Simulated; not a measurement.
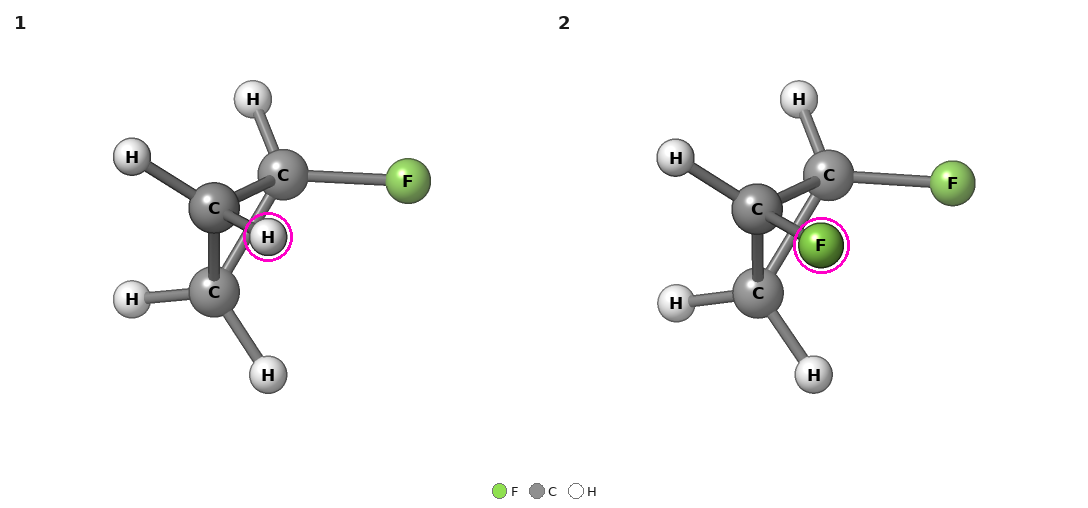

2 molecules with one skeleton, seen from the same side and at one scale; the atom that differs is circled. Each species is neutral and a spin singlet. Computed geometries: PBE0-D4/def2-TZVP optimisations, one conformation each. Properties computed with an electronic-structure code.

One atom differs, called X below: H in panel 1, F in panel 2. Their formulas are C3H5F (`FC1CC1`), C3H4F2 (`F[C@@H]1C[C@@H]1F`).

> In which is the dipole moment larger (PBE0-D4/def2-TZVP)?

In panel 2 (X = F).

> In which is the HOMO–LUMO gap larger (PBE0-D4/def2-TZVPP)?

In panel 1 (X = H).

Give the values. With PBE0-D4/def2-TZVP: length of X–C (Å), angle X–C–H (°), dipole moment (D). With PBE0-D4/def2-TZVPP: HOMO energy (Kohn–Sham orbital) (eV), HOMO–LUMO gap (eV).

```tsv
quantity	1 (H)	2 (F)	2 − 1
length of X–C (Å)	1.083	1.356	+0.273
angle X–C–H (°)	115.2	112.2	−3.0
dipole moment (D)	1.70	2.74	+1.04
HOMO energy (Kohn–Sham orbital) (eV)	−8.21	−8.24	−0.03
HOMO–LUMO gap (eV)	9.78	9.27	−0.51
```

Wall times with 9 atoms in the input: PBE0-D4/def2-TZVPP single point (2 runs), 2.6 to 3.2 s each; PBE0-D4/def2-TZVP relaxation (2 runs), 18 to 27 s each; PBE0-D4/def2-TZVP vibrational analysis, 61 s. They ran on 2 threads (processor not recorded). The times give a sense of scale, and aren't a controlled comparison. The program was a development build.
